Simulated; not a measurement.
# Minibands of MoSe2/WSe2 superlattices, part 2 of 6

Wanted: band edges and complex bands along the stacking of MoSe2/WSe2. The crystals are MoSe2 3R layers and WSe2 3R layers, on a common net of side 3.3 Å (+0.0 % and +0.0 % against typed lattice constants near PBE's). Layer spacings come from each crystal relaxed along the normal on that net, and the joins take the mean spacing. The stacks are then relaxed. The first steps treat the bulk crystals alone.

PBE+D3(BJ) DFT, plane waves, PAW files (the session's first sound run).

So far: Set-up; Relaxing along the normal, crystal MoSe2 3R layers.

The structure was built from a prototype and need not be the compound's stable phase.

### 3. The bulk crystal and its band edges, crystal MoSe2 3R layers

This step: PBE DFT, plane waves, PAW files.

The band edges of this cell are searched, off the mesh as well.

Contents of input.yaml:

```yaml
crystal:
  lattice:
    - [3.3, 0.0, 0.0]
    - [-1.65, 2.8578838325, 0.0]
    - [0.0, 0.0, 18.9292675302]
  atoms:
    - { symbol: Se, position: [0.3333333333, 0.6666666667, -0.0018381326] }
    - { symbol: Mo, position: [0.0, 0.0, 0.0860427279] }
    - { symbol: Se, position: [0.3333333333, 0.6666666667, 0.1740428274] }
    - { symbol: Se, position: [0.0, 0.0, 0.3314952008] }
    - { symbol: Mo, position: [0.6666666667, 0.3333333333, 0.4193760612] }
    - { symbol: Se, position: [0.0, 0.0, 0.5073761607] }
    - { symbol: Se, position: [0.6666666667, 0.3333333333, 0.6648285341] }
    - { symbol: Mo, position: [0.3333333333, 0.6666666667, 0.7527093946] }
    - { symbol: Se, position: [0.6666666667, 0.3333333333, 0.840709494] }
kpoints:
  mp_grid: { grid: [8, 8, 2] }
  band_path: { path: [VBM, CBM], npoints: 24 }
scf:
  occupations: { method: fixed }
  max_iter: 120
hamiltonian:
  xc: pbe
output:
  eigenvalues: true
checkpoint:
  write: MoSe2.run
  compress: false
  write_wavefunctions: false
```

On the command line:

```
> dft run input.yaml --threads 8 --pin off --max-ram 20480MiB --backend cpu --events-out ev --progress --plain --runs-dir out
```

Numbers of over 12 decimals in the logs are rounded to 6 here.

Log:

```text
[...]
Crystal: 9 atoms, lattice volume = 178.522 Å³
Basis set: ecut = 420 eV, 3519 PW (Γ)
Bands: 83, of which v1, the nominal top of the filled ones, is band 69 counted from 1 (68 counted from 0)
Symmetry: 18 space group operations
[...]
k-points: 20 of 128 (time reversal used)
[...]
SCF iter   1: F=—  HF=-47688.437690 eV  |F-HF|=—  |Δ(HF+E_count)|=         —  Δρ=5.05e-3  dr2=2.80e-2  ethr=1.77e-3  ⟨swp⟩=4.8  Hψ=4975  notcnv=0  defer=193
[...]
SCF iter   7: F=-47688.455215 eV  HF=-47688.455215 eV  |F-HF|=6.33e-8  |Δ(HF+E_count)|=   8.88e-7  Δρ=4.73e-6  dr2=4.81e-8  ethr=7.25e-11  ⟨swp⟩=9.2  Hψ=6562  notcnv=0
SCF 1 converged in 7 iterations: F = -47688.455215 eV  dr2 = 4.81e-8
[...]
NSCF: frozen V_eff on 34 k-points
[...]
SCF converged after 7 iterations
Free energy (F): -47688.455215 eV
[...]
Internal energy: -47688.455215 eV  (E = F + TS)
E sigma→0 (E₀):  -47688.455215 eV
Fermi energy:    12.861794 eV
[...]
--- Band table (eV; the first three rows and the last of 20) ---
  k-point 0: bands = [... 65 lower, 11.6476, 12.2199, 12.7968, 12.7968, 15.1118, 15.1118, 15.2097, 15.2097, ... 10 higher]
  k-point 1: bands = [... 65 lower, 11.2180, 12.5602, 12.5602, 12.8618, 15.1388, 15.1388, 15.1388, 15.1388, ... 10 higher]
  k-point 2: bands = [... 65 lower, 11.6726, 12.2431, 12.4237, 12.4342, 14.6637, 14.7581, 14.7630, 14.9601, ... 10 higher]
  k-point 19: bands = [... 65 lower, 10.3545, 12.2241, 12.2704, 12.2704, 13.9526, 13.9965, 13.9965, 14.8112, ... 10 higher]
```

Wall time 24 s (8 threads of Arm Neoverse V2, shared host); peak memory 1.1 GiB.

Numbers from this step:

```
free energy         : -47688.4552 eV
gap on the k-mesh   : 0.8189 eV
gap on path         : 0.7270 eV, by band count; negative where bands overlap
edge places on path : 0, 0.7427 1/A along the path
```

Electronic bands along the path, in eV, zero at the Fermi level (highest filled level under fixed occupations); v1 is the highest filled band, c1 the lowest empty one:

| point | v4 | v3 | v2 | v1 | c1 | c2 | c3 | c4 |
| --- | --- | --- | --- | --- | --- | --- | --- | --- |
| VBM | -1.64 | -0.30 | -0.30 | 0.00 | 2.28 | 2.28 | 2.28 | 2.28 |
| CBM | -1.56 | -1.22 | -1.22 | -1.13 | 0.73 | 1.29 | 1.29 | 1.64 |

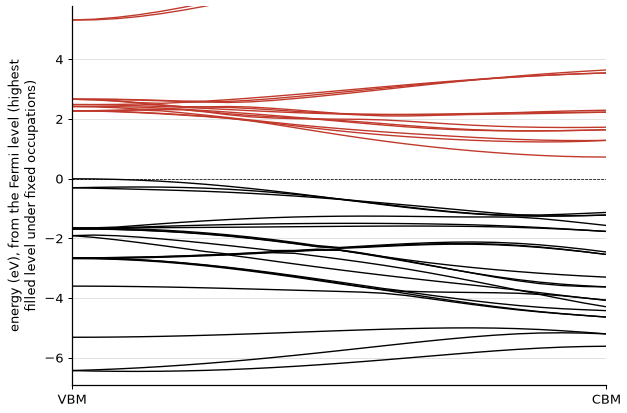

Electronic bands along the path; lines of filled and empty bands in two colours.

The searched edges give 0.727 eV, under the 0.819 eV of the mesh, which misses an edge.

### 4. Relaxing along the normal, crystal WSe2 3R layers

This step: PBE+D3(BJ) DFT, plane waves, PAW files.

System of this step: WSe2. The structure is trigonal, space group R3m (No. 160). The conventional cell has a = 3.300 Å, b = 3.300 Å, c = 19.500 Å, α = 90.00°, β = 90.00°, γ = 120.00°. Se has 3 W at 2.54 Å nearest. Nearest to W lie 6 Se at 2.54 Å. Nearest to Se lie 3 W at 2.54 Å. Farther neighbours and most contacts between anions are not listed.

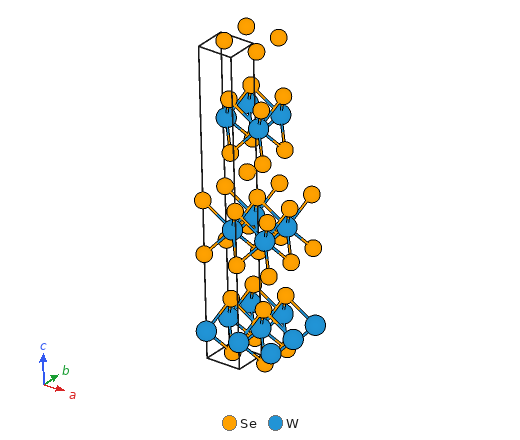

The cell of this step (selenium orange, tungsten blue). Bonds to atoms that aren't drawn are left out. 2×2×1 cells are drawn. Some periodic images of atoms are drawn too.

The crystal is held to the common net and relaxed along the normal.

Contents of input.yaml:

```yaml
crystal:
  lattice:
    - [3.3, 0.0, 0.0]
    - [-1.65, 2.8578838325, 0.0]
    - [0.0, 0.0, 19.5]
  atoms:
    - { symbol: Se, position: [0.3333333333, 0.6666666667, 0.0] }
    - { symbol: W, position: [0.0, 0.0, 0.0861538462] }
    - { symbol: Se, position: [0.3333333333, 0.6666666667, 0.1723076923] }
    - { symbol: Se, position: [0.0, 0.0, 0.3333333333] }
    - { symbol: W, position: [0.6666666667, 0.3333333333, 0.4194871795] }
    - { symbol: Se, position: [0.0, 0.0, 0.5056410256] }
    - { symbol: Se, position: [0.6666666667, 0.3333333333, 0.6666666667] }
    - { symbol: W, position: [0.3333333333, 0.6666666667, 0.7528205128] }
    - { symbol: Se, position: [0.6666666667, 0.3333333333, 0.838974359] }
kpoints:
  mp_grid: { grid: [8, 8, 2] }
scf:
  occupations: { method: fixed }
  max_iter: 120
hamiltonian:
  xc: pbe
  dispersion: d3bj
output: {}
relax:
  f_tol: 0.01
  max_steps: 40
  cell: { fix: [a, b, angles] }
```

Log:

```text
[...]
Crystal: 9 atoms, lattice volume = 183.905 Å³
Basis set: ecut = 420 eV, 3677 PW (Γ), exchange–correlation on 48×48×270 points (8 copies of the dense FFT grid, shifted against one another)
Bands: 83, of which v1, the nominal top of the filled ones, is band 69 counted from 1 (68 counted from 0)
Symmetry: 18 space group operations
[...]
k-points: 20 of 128 (time reversal used)
[...]
SCF iter   1: F=—  HF=-63977.960657 eV  |F-HF|=—  |Δ(HF+E_count)|=         —  Δρ=4.31e-3  dr2=8.47e-3  ethr=1.77e-3  ⟨swp⟩=4.9  Hψ=5093  notcnv=0  defer=212
[...]
SCF iter   7: F=-63977.980029 eV  HF=-63977.980029 eV  |F-HF|=5.58e-8  |Δ(HF+E_count)|=   4.85e-7  Δρ=4.10e-6  dr2=5.49e-8  ethr=7.25e-11  ⟨swp⟩=4.3  Hψ=5768  notcnv=0
SCF 1 converged in 7 iterations: F = -63977.980029 eV  dr2 = 5.49e-8
[...]
relax step   1: F+E_penalty+E_count = -63977.98002870 eV  Δ(F+E_penalty+E_count) = +0.000e0 eV  max|allowed force component| = 3.060e-2 eV/Å  Δτ_max = 0.0000 Å  P = -1.382 GPa  Ω = 183.905 Å³  fix = [a, b, alpha, beta, gamma]  reactions: a -1.458, b -1.458 GPa  (7 SCF iters, dr2 threshold 1.00e-7 eV, accepted)
Crystal: 9 atoms, lattice volume = 177.368 Å³
Basis set: ecut = 420 eV, 3519 PW (Γ), exchange–correlation on 48×48×270 points (8 copies of the dense FFT grid, shifted against one another)
[...]
SCF iter   7: F=-63977.987058 eV  HF=-63977.987058 eV  |F-HF|=6.29e-8  |Δ(HF+E_count)|=   2.74e-6  Δρ=8.16e-6  dr2=1.51e-7  ethr=6.52e-10  ⟨swp⟩=5.0  Hψ=5975  notcnv=0
SCF 2 converged in 7 iterations: F = -63977.987058 eV  dr2 = 1.51e-7
relax step   2: F+E_penalty+E_count = -63977.98705823 eV  Δ(F+E_penalty+E_count) = -7.030e-3 eV  max|allowed force component| = 4.072e-2 eV/Å  Δτ_max = 0.0566 Å  P = -0.422 GPa  Ω = 177.368 Å³  energy of the carried Pulay correction = +1.193e-3 eV  fix = [a, b, alpha, beta, gamma]  reactions: a -0.976, b -0.976 GPa  (7 SCF iters, dr2 threshold 9.00e-7 eV, accepted)
Crystal: 9 atoms, lattice volume = 180.468 Å³
Basis set: ecut = 420 eV, 3579 PW (Γ), exchange–correlation on 48×48×270 points (8 copies of the dense FFT grid, shifted against one another)
[...]
SCF iter   6: F=-63977.991846 eV  HF=-63977.991845 eV  |F-HF|=4.35e-7  |Δ(HF+E_count)|=   5.81e-6  Δρ=1.34e-5  dr2=5.34e-7  ethr=6.52e-10  ⟨swp⟩=3.0  Hψ=6443  notcnv=0
SCF 3 converged in 6 iterations: F = -63977.991846 eV  dr2 = 5.34e-7
relax step   3: F+E_penalty+E_count = -63977.99184564 eV  Δ(F+E_penalty+E_count) = -4.787e-3 eV  max|allowed force component| = 1.377e-1 eV/Å  Δτ_max = 0.0353 Å  P = -0.253 GPa  Ω = 180.468 Å³  energy of the carried Pulay correction = +6.221e-4 eV  fix = [a, b, alpha, beta, gamma]  reactions: a -0.793, b -0.793 GPa  (6 SCF iters, dr2 threshold 9.00e-7 eV, accepted)
[...]
relax step   4: F+E_penalty+E_count = -63977.99458852 eV  Δ(F+E_penalty+E_count) = -2.743e-3 eV  max|allowed force component| = 1.063e-2 eV/Å  Δτ_max = 0.0106 Å  P = -0.818 GPa  Ω = 180.129 Å³  energy of the carried Pulay correction = +6.839e-4 eV  fix = [a, b, alpha, beta, gamma]  reactions: a -1.167, b -1.167 GPa  (5 SCF iters, dr2 threshold 9.00e-7 eV, accepted)
[...]
relax step   5: F+E_penalty+E_count = -63977.99464140 eV  Δ(F+E_penalty+E_count) = -5.288e-5 eV  max|allowed force component| = 4.823e-4 eV/Å  Δτ_max = 0.0004 Å  P = -0.750 GPa  Ω = 180.017 Å³  energy of the carried Pulay correction = +7.046e-4 eV  fix = [a, b, alpha, beta, gamma]  reactions: a -1.125, b -1.125 GPa  (5 SCF iters, dr2 threshold 3.64e-8 eV, accepted)
Basis set: ecut = 420 eV, 3555 PW (Γ), exchange–correlation on 48×48×256 points (8 copies of the dense FFT grid, shifted against one another)
[...]
SCF iter   6: F=-63977.993924 eV  HF=-63977.993924 eV  |F-HF|=2.91e-11  |Δ(HF+E_count)|=  4.29e-10  Δρ=1.00e-7  dr2=3.24e-11  ethr=1.00e-12  ⟨swp⟩=4.3  Hψ=5545  notcnv=0
SCF 6 converged in 6 iterations: F = -63977.993924 eV  dr2 = 3.24e-11
relax step   6: F+E_penalty+E_count = -63977.99392404 eV  Δ(F+E_penalty+E_count) = +7.174e-4 eV  max|allowed force component| = 5.187e-4 eV/Å  Δτ_max = 0.0000 Å  P = -0.751 GPa  Ω = 180.017 Å³  fix = [a, b, alpha, beta, gamma]  reactions: a -1.125, b -1.125 GPa  stress off target by 1.29e-3 GPa on what of the cell is left free  SCF on the basis re-selected at this cell (its energy is not comparable with the rows above)  (6 SCF iters)
[...]
SCF converged after 6 iterations
Free energy (F): -63977.993924 eV
[...]
Internal energy: -63977.993924 eV  (E = F + TS)
E sigma→0 (E₀):  -63977.993924 eV
Fermi energy:    13.291914 eV
[...]
--- Forces (eV/Å), atoms counted from 1 ---
  atom   1  Se    -0.00000000    -0.00000000    -0.00003276
  atom   2  W     -0.00000000     0.00000000    -0.00048584
  atom   3  Se    -0.00000000    -0.00000000     0.00051871
  atom   4  Se    -0.00000000    -0.00000000    -0.00003276
  atom   5  W      0.00000000     0.00000000    -0.00048584
  atom   6  Se    -0.00000000    -0.00000000     0.00051871
  atom   7  Se    -0.00000000    -0.00000000    -0.00003276
  atom   8  W      0.00000000     0.00000000    -0.00048584
  atom   9  Se    -0.00000000    -0.00000000     0.00051871
  max |Σ_I F_I| component: 3.48e-7 eV/Å
--- Stress (GPa, compression-positive) ---
       -1.125192       0.000000       0.000000
       -0.000000      -1.125192      -0.000000
        0.000000      -0.000000      -0.001287
  P = ⅓ Tr σ = -0.7506 GPa (-7.506 kbar)
--- Relaxed structure (5 steps of the walk, 5 accepted, 1 SCFs on fresh bases) ---
[...]
cell:  # Å, volume = 180.0169 Å³
    - [3.300000, 0, 0]
    - [-1.650000, 2.857884, 0]
    - [0, 0, 19.087748]
  atoms:
    - { symbol: Se, position: [0.333333, 0.666667, -0.00160338] }
    - { symbol: W, position: [0, 0, 0.086120] }
    - { symbol: Se, position: [0.333333, 0.666667, 0.173945] }
    - { symbol: Se, position: [7.012544826014896e-19, 0, 0.331730] }
    - { symbol: W, position: [0.666667, 0.333333, 0.419453] }
    - { symbol: Se, position: [-7.161317797902996e-19, 0, 0.507278] }
    - { symbol: Se, position: [0.666667, 0.333333, 0.665063] }
    - { symbol: W, position: [0.333333, 0.666667, 0.752786] }
    - { symbol: Se, position: [0.666667, 0.333333, 0.840612] }
```

Wall time 13 s (8 threads); peak memory 0.94 GiB; 99 s of CPU time.

Step by step:

| step | energy less that of the first step (eV) | largest force component (eV/Å) | pressure (GPa) | volume (Å³) |
| --- | --- | --- | --- | --- |
| 1 | 0.0000 | 0.0306 | -1.38 | 183.90 |
| 2 | -0.0070 | 0.0407 | -0.42 | 177.37 |
| 3 | -0.0118 | 0.1377 | -0.25 | 180.47 |
| 4 | -0.0146 | 0.0106 | -0.82 | 180.13 |
| 5 | -0.0146 | 0.0005 | -0.75 | 180.02 |
| 6* | -0.0139 | 0.0005 | -0.75 | 180.02 |

Relaxation steps marked * repeat the geometry before them on a plane-wave basis chosen anew for their cell, so energy and pressure can jump there.

Forces are held to the 18 operations that the run works with; a distortion that breaks them can't arise in this run.

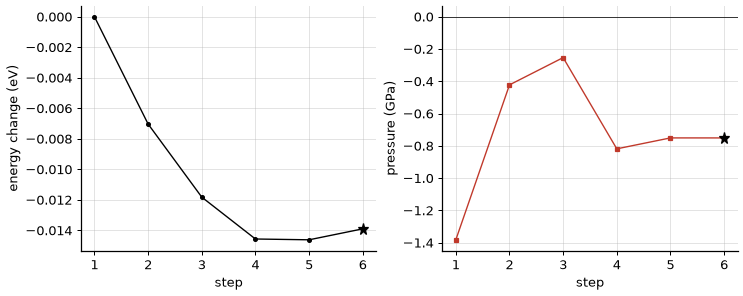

Energy and pressure along the relaxation. Stars mark steps on a basis chosen anew.

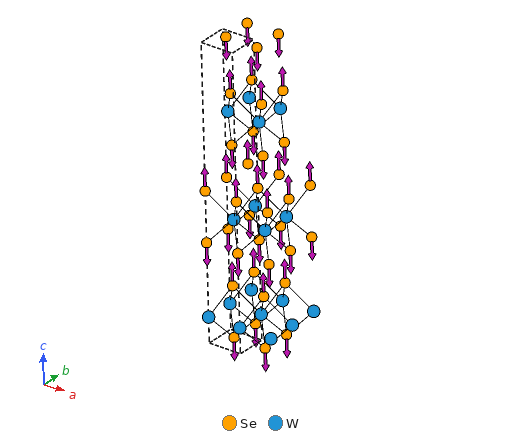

Displacements in the relaxation, exaggerated, measured against the changing cell; the longest in the cell stands for 0.03 Å. Bonds to atoms that aren't drawn are left out. 2×2×1 cells are drawn. Some periodic images of atoms are drawn too.

| conventional cell, symmetrised | before | after | change |
| --- | --- | --- | --- |
| a (Å) | 3.300 | 3.300 | +0.0 % |
| b (Å) | 3.300 | 3.300 | +0.0 % |
| c (Å) | 19.500 | 19.088 | -2.1 % |
| volume (Å³/atom) | 20.43 | 20.00 | -2.1 % |

The atoms that moved most (Å, as changes of fractional coordinates times the final cell):

| atom | dx | dy | dz | length |
| --- | --- | --- | --- | --- |
| Se3 | 0.000 | 0.000 | 0.031 | 0.031 |
| Se6 | 0.000 | 0.000 | 0.031 | 0.031 |
| Se9 | 0.000 | 0.000 | 0.031 | 0.031 |
| Se4 | 0.000 | 0.000 | -0.031 | 0.031 |
| Se1 | 0.000 | 0.000 | -0.031 | 0.031 |
| Se7 | 0.000 | 0.000 | -0.031 | 0.031 |

This step gave:

- free energy: -63977.9939 eV
- Fermi energy: 13.29 eV
- pressure: -0.7506 GPa

The relaxation ends with a largest force component of 5.2e-4 eV/Å.

### 5. The bulk crystal and its band edges, crystal WSe2 3R layers

This step: PBE DFT, plane waves, PAW files.

The band edges of the next crystal.

Contents of input.yaml:

```yaml
crystal:
  lattice:
    - [3.3, 0.0, 0.0]
    - [-1.65, 2.8578838325, 0.0]
    - [0.0, 0.0, 19.0877484323]
  atoms:
    - { symbol: Se, position: [0.3333333333, 0.6666666667, -0.0016033783] }
    - { symbol: W, position: [0.0, 0.0, 0.0861198301] }
    - { symbol: Se, position: [0.3333333333, 0.6666666667, 0.1739450867] }
    - { symbol: Se, position: [0.0, 0.0, 0.331729955] }
    - { symbol: W, position: [0.6666666667, 0.3333333333, 0.4194531634] }
    - { symbol: Se, position: [0.0, 0.0, 0.50727842] }
    - { symbol: Se, position: [0.6666666667, 0.3333333333, 0.6650632883] }
    - { symbol: W, position: [0.3333333333, 0.6666666667, 0.7527864967] }
    - { symbol: Se, position: [0.6666666667, 0.3333333333, 0.8406117534] }
kpoints:
  mp_grid: { grid: [8, 8, 2] }
  band_path: { path: [VBM, CBM], npoints: 24 }
scf:
  occupations: { method: fixed }
  max_iter: 120
hamiltonian:
  xc: pbe
output:
  eigenvalues: true
checkpoint:
  write: WSe2.run
  compress: false
  write_wavefunctions: false
```

Log:

```text
[...]
Crystal: 9 atoms, lattice volume = 180.017 Å³
Basis set: ecut = 420 eV, 3555 PW (Γ)
Bands: 83, of which v1, the nominal top of the filled ones, is band 69 counted from 1 (68 counted from 0)
Symmetry: 18 space group operations
[...]
k-points: 20 of 128 (time reversal used)
[...]
SCF iter   1: F=—  HF=-63973.727242 eV  |F-HF|=—  |Δ(HF+E_count)|=         —  Δρ=4.37e-3  dr2=1.12e-2  ethr=1.77e-3  ⟨swp⟩=4.9  Hψ=5206  notcnv=0  defer=205
[...]
SCF iter   7: F=-63973.745801 eV  HF=-63973.745801 eV  |F-HF|=3.93e-8  |Δ(HF+E_count)|=   1.60e-7  Δρ=3.44e-6  dr2=2.35e-8  ethr=7.25e-11  ⟨swp⟩=3.6  Hψ=4610  notcnv=0
SCF 1 converged in 7 iterations: F = -63973.745801 eV  dr2 = 2.35e-8
[...]
SCF converged after 7 iterations
Free energy (F): -63973.745801 eV
[...]
Internal energy: -63973.745801 eV  (E = F + TS)
E sigma→0 (E₀):  -63973.745801 eV
Fermi energy:    13.291902 eV
[...]
--- Band table (eV; the first three rows and the last of 20) ---
  k-point 0: bands = [... 65 lower, 12.0918, 12.3506, 13.2078, 13.2078, 15.7319, 15.7319, 15.8065, 15.8065, ... 10 higher]
  k-point 1: bands = [... 65 lower, 11.6871, 12.8986, 12.8986, 13.2919, 15.7536, 15.7536, 15.7536, 15.7536, ... 10 higher]
  k-point 2: bands = [... 65 lower, 12.1195, 12.4173, 12.8315, 12.8452, 15.1687, 15.3824, 15.4372, 15.5596, ... 10 higher]
  k-point 19: bands = [... 65 lower, 10.6150, 12.6967, 12.7600, 12.7600, 14.7062, 14.7221, 14.7221, 15.5708, ... 10 higher]
```

It took 25 s on 8 threads; peak memory 1.1 GiB.

This step gave:

| Quantity | Value |
| --- | --- |
| free energy | -63973.7458 eV |
| gap on the k-mesh | 1.016 eV |
| gap on path | 0.8950 eV, by band count; negative where bands overlap |
| edge places on path | 0, 0.7279 1/A along the path |

The electronic bands at the labelled points (eV, zero at the Fermi level (highest filled level under fixed occupations); v1 is the highest filled band, c1 the lowest empty one):

| point | v4 | v3 | v2 | v1 | c1 | c2 | c3 | c4 |
| --- | --- | --- | --- | --- | --- | --- | --- | --- |
| VBM | -1.60 | -0.39 | -0.39 | 0.00 | 2.46 | 2.46 | 2.46 | 2.46 |
| CBM | -1.67 | -1.20 | -1.20 | -1.11 | 0.90 | 1.50 | 1.51 | 2.02 |

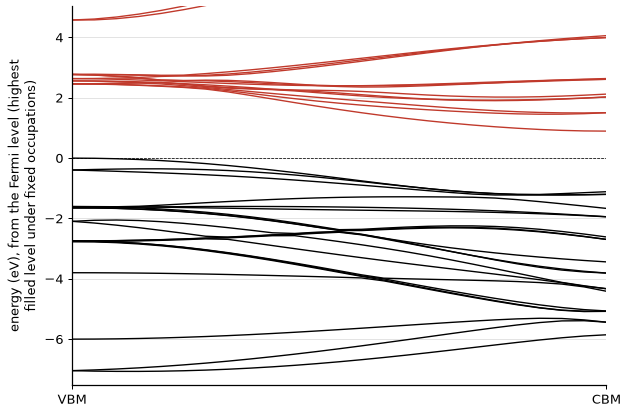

Electronic bands along the path; lines of filled and empty bands in two colours.

The searched edges give 0.895 eV, under the 1.02 eV of the mesh, which misses an edge.

(Part 2 of 6 ends here.)

[Logs are printed without paths, hosts, clocks, repeated set-up lines and the standing remarks that a program may print on its own settings, such as how far it seeks lower states.]

[Hosts, paths, dates, database ids (printed as entryN), source tags and the programs' standing remarks are cut or masked in the printed files.]
